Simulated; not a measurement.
Br···CS2 (charge −1)

```tsv
atom	x (Å)	y (Å)	z (Å)
Br	0.7121	-0.2445	-3.2878
S	-0.4090	0.2930	-0.4313
C	-0.2679	0.1016	1.0907
S	-0.0351	-0.1502	2.6284
```

Geometry: PBE0-D4/def2-TZVPD.

These are results of an electronic-structure code, RKS PBE0-D4/def2-TZVPPD, not measurements.

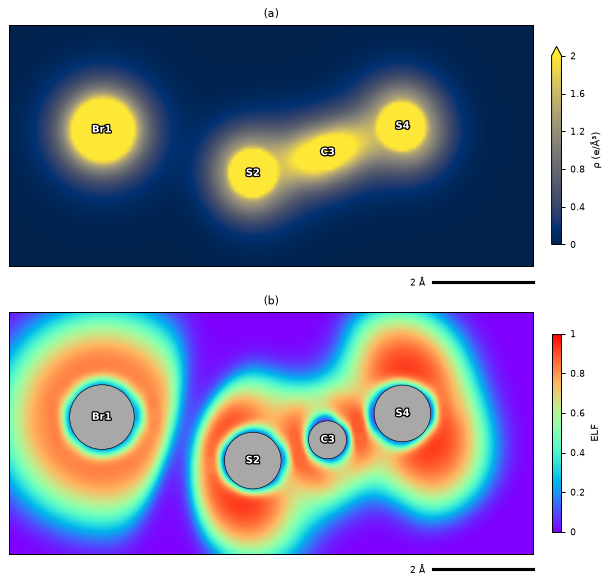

Figure 1. (a) electron density; (b) electron localisation function on the molecular plane. Grey discs cover the atomic cores in the ELF map.

Q: What do the fields say about this system?

A:
- The section cuts through Br, S and C sites.
- C–S (1.54 Å): ρ at the midpoint is about 1.9 e/Å³; the ELF peaks at about 0.85 between the atoms: a covalent bond.
- The ELF also peaks beside S2 and S4, away from the bonds: lone-pair regions.

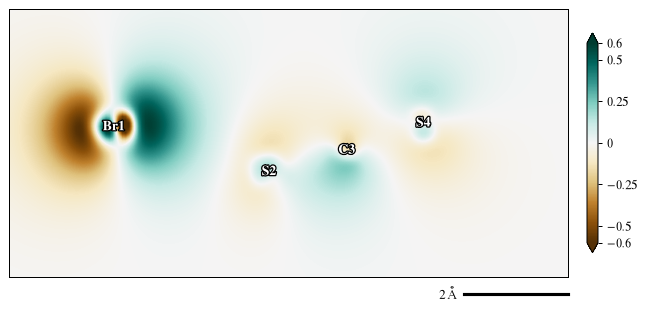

Figure 2. The HOMO on the molecular plane (values in Å⁻³ᐟ²; the overall sign is arbitrary).

Q: What is the character of this orbital?

A: Its weight (Hirshfeld) is mainly on Br1 (about 90 %); it is symmetric in the molecular plane (an in-plane orbital: σ, lone-pair or in-plane π type); largely a lone pair of Br1. Its energy is −1.87 eV.

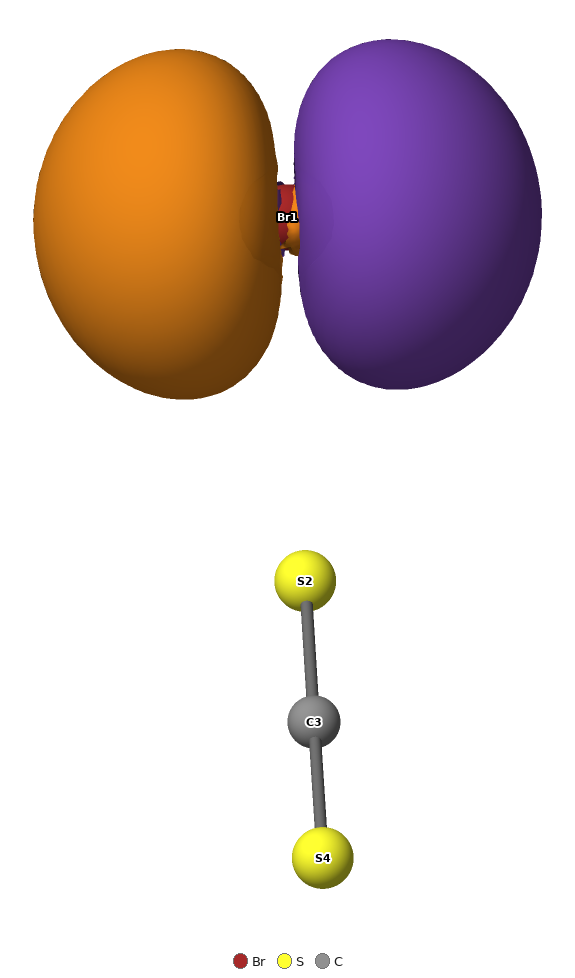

Figure 3. The HOMO−1 at ±0.08 Å⁻³ᐟ² (orange and purple are the two phases), seen at an oblique angle.

Q: Where does this orbital lie, and at what energy?

A: It lies mainly on Br1 (about 100 %); it changes sign across the molecular plane (π type). Its energy is −1.93 eV.

Time and hardware: the PBE0-D4/def2-TZVPPD run behind this (4 atoms in its input) took 2.7 s (wall time) on 4 threads of Arm Neoverse V1. The command was `dft run in.yaml --threads 4 --pin off --events-out ev --progress --plain --max-ram 9574MiB`. The host was shared with other jobs. The program was a development build.
